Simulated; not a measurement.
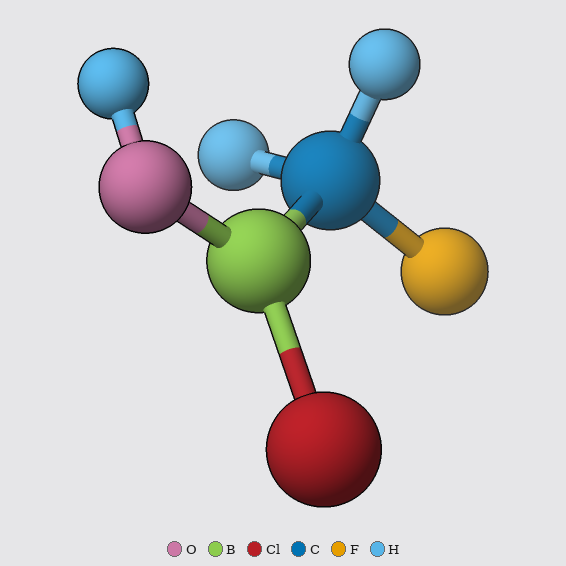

The picture shows the input geometry.

Input file:

```yaml
crystal:
  periodic: [false, false, false]
  atoms:
    - {symbol: O, position_ang: [0.296110, 1.251191, 1.152086]}
    - {symbol: B, position_ang: [0.348905, -0.006279, 0.667349]}
    - {symbol: Cl, position_ang: [1.129357, -1.220501, 1.654513]}
    - {symbol: C, position_ang: [-0.269089, -0.374145, -0.739894]}
    - {symbol: F, position_ang: [-0.136991, -1.700877, -1.087991]}
    - {symbol: H, position_ang: [-0.142205, 1.882852, 0.575222]}
    - {symbol: H, position_ang: [0.205134, 0.233268, -1.523746]}
    - {symbol: H, position_ang: [-1.339019, -0.122609, -0.753337]}
basis:
  gaussian: {orbitals: "6-31G*"}
hamiltonian: {xc: {name: r2SCAN}, dispersion: d3bj}
md: {timestep: 1 fs, n_steps: 30, ensemble: nve, temperature: 1000, initial_velocities: maxwell_boltzmann, seed: 49}
```

Command:

```sh
dft run in.yaml --threads 2 --pin off --events-out ev --progress --plain --max-ram 4352MiB
```

Result (its end):

```
mean field -19045.51857169 eV, -699.9098979935 hartree, gradient 1.7e-5 eV, S^2 0.000000; 1 other end points of the search recorded, 0 dependent functions left out
the calculation of the forces begins
reference -19045.51857802 eV, -699.9098982262 hartree; 24, 24 occupied and 61, 61 virtual orbitals, 930 factors
md step    30: t =    30.00 fs  T =   157.0 K  F+E_penalty+E_count = -19045.55739472 eV  E_kin = 0.121774 eV  conserved = -19045.43562055 eV  (30 SCF iters, 3 dispersion substeps)
Total energy: -19045.55740105 eV, -699.9113249463 hartree
Atom 0 at     0.335887     1.264285     1.179576 Å, force     0.354981     0.294211    -0.461866 eV/Å
Atom 1 at     0.381750     0.028615     0.559245 Å, force    -0.295122     0.718146     3.229837 eV/Å
Atom 2 at     1.112769    -1.212298     1.682881 Å, force    -0.129294     0.470177    -0.841007 eV/Å
Atom 3 at    -0.376582    -0.438218    -0.683118 Å, force     1.229223     0.184924    -2.106565 eV/Å
Atom 4 at    -0.089330    -1.719525    -1.162870 Å, force    -0.136443     0.266791     0.481590 eV/Å
Atom 5 at     0.159603     2.217225     0.946129 Å, force    -0.002788    -1.889169    -0.470590 eV/Å
Atom 6 at    -0.027009     0.274488    -1.449395 Å, force     0.200355     0.061629    -0.438110 eV/Å
Atom 7 at    -1.426339    -0.253798    -0.738473 Å, force    -1.220911    -0.106710     0.606712 eV/Å
Dipole moment:    -0.300343     0.870313    -0.311354 e Å
```

Self-consistency was reached.

The run behind this (8 atoms in its input) took 66 s of wall time on 2 threads of Arm Neoverse V2. The host was shared, so the time is rough. The program was a development build.
